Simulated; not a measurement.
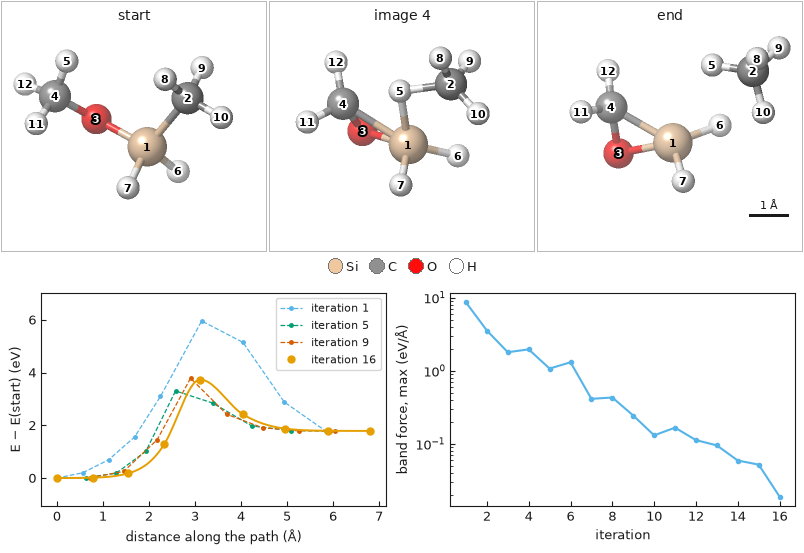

A nudged-elastic-band calculation for C$_{2}$H$_{8}$OSi. Images are numbered from 0 (start) to 8 (end). The plot follows the band through its iterations. Style: ball-and-stick. Shown at a tilt.

Method: RKS PBE-D4/def2-SVP. Run with 7 movable images; climbing image; force threshold 0.05 eV/Å; iteration limit 60; starting path through a guess of the saddle point.

Question: Did the band converge, and can the barrier be trusted?

Answer: The result is final at these settings. The band converged in 16 iterations. The largest component of the band force went from 8.6 to 0.019 eV/Å. The climbing image converged on the top of the path. Its vibrational analysis gives one imaginary mode (1213i cm⁻¹), as a transition state must have. The first iteration put the highest image at 5.95 eV. The energy climbs by 3.73 eV to image 4 and then falls by 1.95 eV, so the end point sits at +1.79 eV.

The run took 2.7 min on 2 threads of Arm Neoverse V2, with other jobs on the host, peak memory 0.13 GiB.
